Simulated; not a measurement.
Run report: CaYTa$_{3}$Si$_{3}$O$_{16}$, single-point calculation

The run: single-point calculation of CaYTa$_{3}$Si$_{3}$O$_{16}$ (P1, 24 atoms in the cell). Method and program: DFT, PBE, dispersion d3bjatm, plane waves, PAW, no spin polarisation.

The structure was built on a prototype by a generator; it need not be a known phase. Figures and captions count atoms from 1; the log counts them from 0 in places.

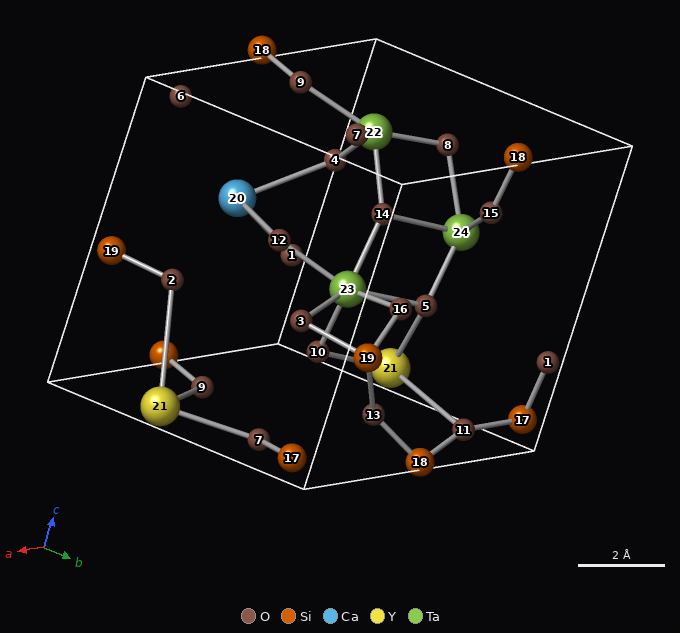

Fig. 1: The structure as given in the input (ball-and-stick view of the cell of the calculation, set on other vectors, seen at an oblique angle; atoms are numbered from 1 in the order of the input). An atom can appear more than once, as a periodic image.

**Input**
```yaml
crystal:
  lattice:
    - [-4.932424, 4.40319, -0.039128]
    - [-5.227956, -0.33466, 5.120111]
    - [0.674983, 5.039045, 5.460434]
  atoms:
    - { symbol: O, position: [0.9229462464, 0.9706685306, 0.3143351137] }
    - { symbol: O, position: [0.335947167, 0.7426534687, 0.4157923284] }
    - { symbol: O, position: [0.8329018703, 0.2789843943, 0.4403133316] }
    - { symbol: O, position: [0.9444640777, 0.8604999741, 0.6756204397] }
    - { symbol: O, position: [0.4112012419, 0.3657619935, 0.3755312227] }
    - { symbol: O, position: [0.167673602, 0.9367256627, 0.9463748256] }
    - { symbol: O, position: [0.8432630668, 0.3678252667, 0.0073831116] }
    - { symbol: O, position: [0.3293148116, 0.5358519393, 0.8327099438] }
    - { symbol: O, position: [0.641664504, 0.7723592578, 0.0115460287] }
    - { symbol: O, position: [0.048555155, 0.5607001419, 0.1776409776] }
    - { symbol: O, position: [0.6776422484, 0.0982010564, 0.0633829498] }
    - { symbol: O, position: [0.7116211901, 0.5741537335, 0.5794965114] }
    - { symbol: O, position: [0.2467941927, 0.1108904373, 0.1615056437] }
    - { symbol: O, position: [0.1113129052, 0.4677011127, 0.6646776443] }
    - { symbol: O, position: [0.503722561, 0.1601108082, 0.7670777518] }
    - { symbol: O, position: [0.2073902835, 0.0868651858, 0.5236973859] }
    - { symbol: Si, position: [0.931125368, 0.0930037169, 0.0676674684] }
    - { symbol: Si, position: [0.5058364452, 0.0376999734, 0.0074419782] }
    - { symbol: Si, position: [0.0957433684, 0.9894842817, 0.4246531877] }
    - { symbol: Ca, position: [0.5850055423, 0.9587214251, 0.549279948] }
    - { symbol: "Y", position: [0.4158548948, 0.5901254745, 0.0640856484] }
    - { symbol: Ta, position: [0.9929264844, 0.5960639877, 0.8888806413] }
    - { symbol: Ta, position: [0.0412038182, 0.405547229, 0.4577047381] }
    - { symbol: Ta, position: [0.4920455794, 0.449047588, 0.5666330665] }
basis:
  ecutwfc: 420
kpoints:
  mp_grid: { grid: [4, 4, 4] }
hamiltonian:
  xc: pbe
  dispersion: d3bjatm
scf:
  occupations: { method: gaussian, width: 0.02 }
output:
  forces: true
  eigenvalues: true
  stress: true
```

Run on 4 threads of Arm Neoverse V1, 24 GiB of memory available, shared host.

Launched with:
```bash
dft run input.yaml --threads 4 --pin off --max-ram 9216MiB --backend cpu --events-out ev --progress --plain --runs-dir out
```

**Output**
```
Engine: dft, aarch64-unknown-linux-gnu
Pseudopotentials: kind: paw
Pseudopotential: O, paw, valence charge 6, recommended cutoff 420 eV (normal), O.paw
Pseudopotential: Si, paw, valence charge 4, recommended cutoff 420 eV (normal), Si.paw
Pseudopotential: Ca, paw, valence charge 10, recommended cutoff 420 eV (normal), Ca.paw
Pseudopotential: Y, paw, valence charge 11, recommended cutoff 420 eV (normal), Y.paw
Pseudopotential: Ta, paw, valence charge 13, recommended cutoff 420 eV (normal), Ta.paw
Functional definition: PBE
  parameter kappa = 0.804
  parameter beta = 0.06672455060314922
  exchange = pbe_x(kappa = kappa, mu = beta*pi^2/3)
  correlation = pbe_c(beta = beta)
Crystal: 24 atoms, lattice volume = 278.209 Å³
Basis set: ecut = 420 eV, 5443 PW (Γ), exchange–correlation on 90×100×100 points (8 copies of the dense FFT grid, shifted against one another)
Bands: 108, of which v1, the nominal top of the filled ones, is band 84 counted from 1 (83 counted from 0)
Symmetry: 1 space group operations
Space group: P1 (ITA 1), of the structure as read, at distance tolerance 6.5e-5 Å
k-points: 36 of 64 (time reversal used)
Non-local potential: O, projectors of the file, l = 0: 2, l = 1: 2, l = 2: 1
Non-local potential: Si, projectors of the file, l = 0: 2, l = 1: 2, l = 2: 2
Non-local potential: Ca, projectors of the file, l = 0: 3, l = 1: 2, l = 2: 2
Non-local potential: Y, projectors of the file, l = 0: 3, l = 1: 2, l = 2: 2, l = 3: 1
Non-local potential: Ta, projectors of the file, l = 0: 3, l = 1: 2, l = 2: 2, l = 3: 1
PAW form: soft (Blöchl's): semilocal exchange-correlation on the pseudo side does not see the compensation charge
PAW one-centre angular grid: O, 110 points (default); XC on 64 Gauss nodes
PAW one-centre angular grid: Si, 110 points (default); XC on 64 Gauss nodes
PAW one-centre angular grid: Ca, 110 points (default); XC on 64 Gauss nodes
PAW one-centre angular grid: Y, 590 points (default); XC on 64 Gauss nodes
PAW one-centre angular grid: Ta, 590 points (default); XC on 64 Gauss nodes
Initial density: superposition of atomic densities (neutral atoms: chi_scale 0, normalization atom), corrected by the library's trained network
Initial wavefunctions: pseudopotential atomic-orbital guess
Functional: x = pbe(κ = 0.804, μ = 0.2195149727645171), c = pbe(β = 0.06672455060314922)
SCF iter   1: F=—  HF=-46481.571738 eV  |F-HF|=—  |Δ(HF+E_count)|=         —  Δρ=4.33e-3  dr2=3.66e-2  ethr=1.77e-3  ⟨swp⟩=6.5  Hψ=17085  notcnv=0  defer=230
preconditioner: auto → Resta (q_TF=auto, 2.508 Å⁻¹)  ε∞=4.6  [insulator: Δε(μ)=3.127 eV  Ē_g=13.844 eV  σ=0.020 eV  W_gap=1.00  n_scr=70 (ndim 8)  ℏωp=26.3 eV  f_vac=0.033  D(μ)=0.00/eV (n_scr^D=0)  ε∞_Penn≈4.6]
SCF iter   2: F=—  HF=-46481.569891 eV  |F-HF|=—  |Δ(HF+E_count)|=   1.85e-3  Δρ=2.18e-3  dr2=6.20e-3  ethr=2.18e-5  ⟨swp⟩=2.1  Hψ=6196  notcnv=0  defer=626
SCF iter   3: F=—  HF=-46481.571506 eV  |F-HF|=—  |Δ(HF+E_count)|=   1.61e-3  Δρ=9.66e-4  dr2=1.75e-3  ethr=3.69e-6  ⟨swp⟩=2.0  Hψ=5367  notcnv=0  defer=230
automatic band count: iteration 3 solves 97 bands in place of 108: the levels show a gap, and the empty bands left out lie too high to hold charge; the band table lists the bands solved (type scf.n_extra_bands for more)
SCF iter   4: F=—  HF=-46481.572063 eV  |F-HF|=—  |Δ(HF+E_count)|=   5.57e-4  Δρ=2.01e-4  dr2=1.23e-4  ethr=1.04e-6  ⟨swp⟩=2.0  Hψ=5004  notcnv=0  defer=230
SCF iter   5: F=—  HF=-46481.572097 eV  |F-HF|=—  |Δ(HF+E_count)|=   3.39e-5  Δρ=1.14e-4  dr2=3.10e-5  ethr=7.32e-8  ⟨swp⟩=2.0  Hψ=5218  notcnv=0  defer=230
SCF iter   6: F=—  HF=-46481.572122 eV  |F-HF|=—  |Δ(HF+E_count)|=   2.53e-5  Δρ=5.18e-5  dr2=7.73e-6  ethr=1.85e-8  ⟨swp⟩=2.0  Hψ=5308  notcnv=0  defer=230
SCF iter   7: F=—  HF=-46481.572124 eV  |F-HF|=—  |Δ(HF+E_count)|=   1.55e-6  Δρ=1.64e-5  dr2=6.83e-7  ethr=4.60e-9  ⟨swp⟩=2.0  Hψ=5144  notcnv=0  defer=230
SCF iter   8: F=—  HF=-46481.572124 eV  |F-HF|=—  |Δ(HF+E_count)|=   3.83e-7  Δρ=8.96e-6  dr2=2.12e-7  ethr=4.06e-10  ⟨swp⟩=2.0  Hψ=5566  notcnv=0  defer=230
SCF iter   9: F=-46481.572124 eV  HF=-46481.572124 eV  |F-HF|=8.47e-9  |Δ(HF+E_count)|=   7.99e-8  Δρ=2.19e-6  dr2=1.40e-8  ethr=5.95e-11  ⟨swp⟩=10.3  Hψ=14232  notcnv=0
SCF 1 converged in 9 iterations: F = -46481.572124 eV  dr2 = 1.40e-8
  greatest PAW one-centre occupation: 1.000 electrons in one spin orbital (limit 2), on the Ta atom at site 22 (counted from 0), in its partial waves of l = 0
```

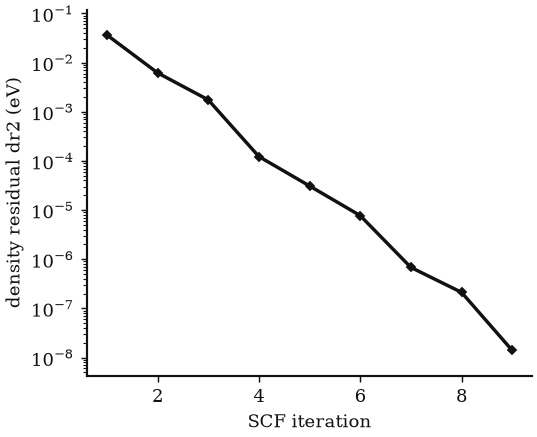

Fig. 2: Convergence of the self-consistent field: density residual dr2 against the SCF iteration. The residual falls at every step.

```
SCF converged after 9 iterations
Free energy (F): -46481.572124 eV
Harris-Foulkes:  -46481.572124 eV  (|F-HF|=8.47e-9)
Internal energy: -46481.572124 eV  (E = F + TS)
E sigma→0 (E₀):  -46481.572124 eV
Fermi energy:    9.975609 eV
--- Per-component energies (eV) ---
  E_band       = -887.512681
  E_kinetic    = 4634.907436
  E_local      = -9950.164863  (includes V_loc(G=0)·N_el)
  E_nonlocal   = 992.125494
  E_hartree    = 3558.250287
  E_xc         = -2319.196802
  E_vxc        = -2639.053123  (∫ρ·V_xc dr)
  E_paw        = -32946.374394  (= ΣΔE_a)
  E_vpaw       = -1041.865938  (= ΣTr[D̂ρ^β])
  E_aug_tail   = 0.040267  (compensation charges beyond the density's cutoff)
  E_ewald      = -10446.475537
  E_disp       = -4.684013  (pairwise vdW)
  E_smearing   = -0.000000  (= −TS)
  E_closure    = 0.000000  (closes the sum)
  Σ components = -46481.572124   (vs F -46481.572124, Δ=0.00e0)
--- Forces (eV/Å), atoms counted from 1 ---
  atom   1  O     -0.01307802    -0.00172728    -0.01187710
  atom   2  O     -0.00425484    -0.01213633     0.00580006
  atom   3  O     -0.00026051    -0.00576559    -0.01030461
  atom   4  O      0.00053459     0.00746008     0.00589708
  atom   5  O     -0.01636837    -0.02291654    -0.00666140
  atom   6  O      0.00141752    -0.00939912     0.00344382
  atom   7  O      0.00497250     0.00708066    -0.00380433
  atom   8  O      0.00132729     0.00660896    -0.00302585
  atom   9  O      0.00354894     0.00980468     0.01287883
  atom  10  O      0.00482043    -0.01255300     0.00229189
  atom  11  O      0.00603439     0.00800273    -0.00874128
  atom  12  O     -0.00716129    -0.01490047     0.02593388
  atom  13  O     -0.00762056    -0.00425501    -0.00888636
  atom  14  O     -0.00295011     0.00868555     0.01719469
  atom  15  O      0.01785718     0.00560791     0.00185737
  atom  16  O     -0.00680192     0.02581255    -0.01416788
  atom  17  Si    -0.00328687    -0.00691828     0.01952782
  atom  18  Si    -0.00462693     0.00473288     0.00515937
  atom  19  Si     0.01378068    -0.00443638     0.00795240
  atom  20  Ca     0.02379590    -0.01158039    -0.00891229
  atom  21  Y      0.00524896     0.02558189     0.00412463
  atom  22  Ta     0.00302928    -0.00321496    -0.00270716
  atom  23  Ta    -0.00338843    -0.01007751     0.00130903
  atom  24  Ta    -0.01654644     0.01053848    -0.03424791
  max |Σ_I F_I| component: 3.55e-5 eV/Å
--- Stress (GPa, compression-positive) ---
       -2.582526       0.036459      -0.039168
        0.036460      -2.620315      -0.027185
       -0.039167      -0.027186      -2.545361
  P = ⅓ Tr σ = -2.5827 GPa (-25.827 kbar)
--- Band table (eV; the first three rows and the last of 36) ---
  k-point 0: bands = ["-59.8500", "-59.5815", "-59.4771", "-32.1902", "-29.9926", "-26.4825", "-26.3810", "-26.3528", "-26.1787", "-26.1576", "-26.1216", "-26.0856", "-26.0390", "-25.9066", "-12.6536", "-12.5899", "-12.4029", "-11.4661", "-11.2439", "-11.2326", "-11.0008", "-10.2204", "-9.9565", "-9.4500", "-9.3267", "-9.1068", "-9.0452", "-8.8659", "-8.7724", "-8.7476", "-8.4513", "-8.4130", "-8.3109", "-8.1974", "-8.0111", "-7.7939", "0.2723", "0.7536", "1.7285", "2.4274", "2.5299", "2.7190", "2.9035", "2.9443", "3.1428", "3.4327", "3.5900", "3.7236", "3.9191", "3.9878", "4.0423", "4.1506", "4.2092", "4.3448", "4.6402", "4.7983", "5.0421", "5.1971", "5.2584", "5.3534", "5.4682", "5.5923", "5.6839", "5.8128", "5.9748", "6.1637", "6.2446", "6.2888", "6.3914", "6.4268", "6.6081", "6.7773", "6.8059", "7.0485", "7.0984", "7.2980", "7.3375", "7.4181", "7.5542", "7.6445", "7.7365", "7.8116", "8.0432", "8.4185", "11.6584", "12.0953", "12.1612", "12.3881", "12.5920", "12.7960", "12.8749", "13.4878", "13.5840", "13.6980", "14.1768", "14.2960", "14.5143"]
  k-point 1: bands = ["-59.8500", "-59.5815", "-59.4771", "-32.1902", "-29.9926", "-26.4824", "-26.3791", "-26.3526", "-26.1780", "-26.1571", "-26.1236", "-26.0863", "-26.0398", "-25.9064", "-12.6533", "-12.5998", "-12.4024", "-11.4693", "-11.2839", "-11.2020", "-10.9170", "-10.3503", "-9.8765", "-9.4666", "-9.3098", "-9.1288", "-9.0563", "-8.9120", "-8.7381", "-8.6672", "-8.4695", "-8.3956", "-8.3357", "-8.2069", "-8.0077", "-7.8093", "0.2590", "0.6480", "1.8206", "2.4513", "2.5186", "2.7334", "2.8434", "2.9840", "3.1657", "3.4148", "3.5747", "3.6914", "3.8079", "3.9990", "4.1110", "4.2097", "4.3255", "4.4086", "4.6365", "4.8201", "4.9644", "5.1327", "5.3310", "5.3670", "5.5122", "5.5731", "5.6716", "5.9286", "6.0152", "6.1279", "6.1911", "6.3573", "6.3922", "6.4609", "6.5806", "6.7179", "6.8514", "6.9353", "7.0610", "7.1621", "7.3459", "7.3896", "7.5386", "7.6785", "7.7316", "7.8822", "7.9820", "8.3553", "11.6098", "11.9315", "12.2447", "12.4503", "12.6578", "12.7337", "12.9057", "13.5882", "13.6937", "13.8350", "14.1853", "14.3476", "14.5542"]
  k-point 2: bands = ["-59.8500", "-59.5815", "-59.4771", "-32.1903", "-29.9926", "-26.4824", "-26.3772", "-26.3525", "-26.1772", "-26.1564", "-26.1260", "-26.0870", "-26.0405", "-25.9062", "-12.6527", "-12.6097", "-12.4020", "-11.4717", "-11.2993", "-11.1968", "-10.7918", "-10.5003", "-9.8130", "-9.4949", "-9.2785", "-9.1365", "-9.0883", "-8.9321", "-8.7002", "-8.6252", "-8.4546", "-8.3965", "-8.3687", "-8.2145", "-8.0037", "-7.8256", "0.2486", "0.5549", "1.8940", "2.4340", "2.5210", "2.7597", "2.8789", "3.0346", "3.0889", "3.4094", "3.5362", "3.6658", "3.7985", "3.9805", "4.1649", "4.2187", "4.3809", "4.5569", "4.6258", "4.7659", "5.0641", "5.1263", "5.1397", "5.4486", "5.6165", "5.6636", "5.7779", "5.8217", "6.0369", "6.0847", "6.1762", "6.3292", "6.3799", "6.4795", "6.5165", "6.7177", "6.8313", "6.9120", "6.9934", "7.1855", "7.2548", "7.4256", "7.5059", "7.6927", "7.7636", "7.8643", "7.9567", "8.2857", "11.5429", "11.8949", "12.2659", "12.4853", "12.6170", "12.7719", "12.9097", "13.6412", "13.7950", "13.9733", "14.1937", "14.4150", "14.6461"]
  k-point 35: bands = ["-59.8500", "-59.5814", "-59.4771", "-32.1904", "-29.9926", "-26.4816", "-26.3757", "-26.3524", "-26.1691", "-26.1482", "-26.1006", "-26.0889", "-26.0298", "-25.9606", "-12.6961", "-12.6130", "-12.4045", "-11.5572", "-11.2920", "-11.1975", "-10.5749", "-10.4606", "-9.7935", "-9.4554", "-9.2131", "-9.1410", "-9.0399", "-8.9762", "-8.7623", "-8.6636", "-8.5274", "-8.4089", "-8.3410", "-8.2189", "-8.1200", "-7.8518", "-0.0714", "1.0923", "1.8071", "2.3356", "2.4968", "2.7430", "2.9211", "3.2341", "3.3146", "3.3939", "3.7656", "3.7940", "3.8875", "4.0628", "4.1103", "4.2383", "4.2877", "4.5191", "4.6884", "4.7581", "4.8567", "4.9756", "5.0971", "5.3057", "5.4573", "5.5659", "5.6671", "5.7267", "5.7771", "6.0550", "6.2269", "6.2621", "6.3045", "6.5447", "6.6431", "6.7787", "6.8926", "7.0011", "7.0570", "7.1721", "7.3212", "7.4282", "7.5540", "7.6431", "7.6820", "7.8220", "7.9329", "8.1075", "11.7694", "11.8691", "12.1747", "12.3277", "12.6271", "12.7884", "13.2634", "13.7169", "13.7409", "14.1892", "14.3538", "14.4726", "14.6727"]
```

**Summary**

| quantity | value |
| --- | --- |
| outcome | converged |
| space group (tolerance 0.01 Å) | P1 (1) |
| electrons treated | 168 |
| free energy | −46481.5721 eV |
| Fermi energy | 9.976 eV |
| gap on the k-point mesh | 3.11 eV |
| pressure | −2.58 GPa |
| largest force (length of the vector) | 0.039 eV/Å |
| wall time | 36 s (CPU time 2.4 min) |
| peak memory | 1.3 GiB |

Settings chosen away from the usual ones: hamiltonian.dispersion set to d3bjatm. Spin–orbit coupling is left out, which matters for Ta.
